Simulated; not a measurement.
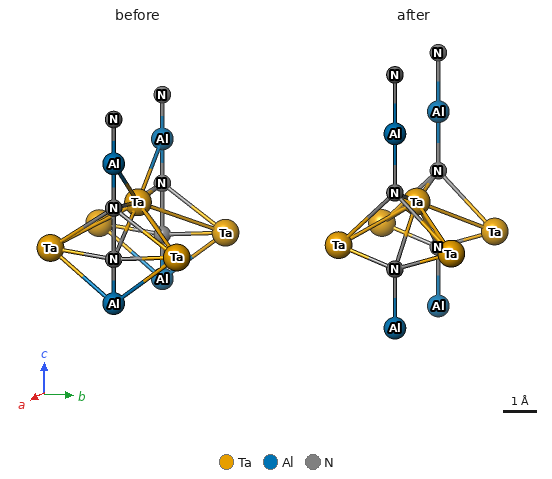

The structure of solid Ta2AlN2 (a generated structure, set up in P-4m2) (coarse preliminary run) before (left) and after (right) a relaxation, at one scale.

Style: ball-and-stick. Shown: the atoms within 4.2 Å of the atom that moves most (axes of the cell of the calculation), slightly off an axis.

These are results of an electronic-structure code, DFT PBE, scalar-relativistic, plane waves, PAW, not measurements. Settings: plane-wave cutoff 420 eV; k-point mesh 4 × 4 × 4; occupations gaussian; smearing width 0.1 eV; no spin polarisation; cell and atoms relaxed; force threshold 0.04 eV/Å; at most 70 steps.

Question: What changed between the two?

Answer: Over 13 accepted moves (18 points after the start) the energy falls by 2375 meV per atom. The largest force component goes from 23 to 0.012 eV/Å. The pressure goes from 38.65 to 0.03 GPa. The line search rejected the trial steps at points 13, 14 of the run, counted from 0. At 3 points the geometry stayed and the basis and grid were re-selected for the new cell (energy shift of 65.8 meV per atom at most each time). The largest moves relative to the cell, 0.26 Å, are those of Ta atoms. Largest moves by element: Ta 0.26 Å, N 0.08 Å. Al stays in place. The volume changes by +10.5 %, with a = b 4.216 → 3.759 Å (−10.8 %), c 4.439 → 6.170 Å (+39.0 %). Among the contacts that change: N–N 1.626 → 2.425 Å, Al–Ta 2.656 → 3.129 Å, Al–N 1.406 → 1.872 Å, Ta–Ta 3.216 → 2.903 Å. Bond angles that change, for instance: Ta–N–Ta 168.7° → 143.0°, Ta–N–Ta 112.2° → 92.6°, Ta–N–Al 95.7° → 108.5°. The space group stays P-4m2 (No. 115). Cost: 68 s on 1 thread of Intel(R) Xeon(R) Processor @ 2.70GHz, on a shared host, peak memory 0.37 GiB.

Limits of the set-up: the k-point mesh may be coarse for a cell with partly filled bands.
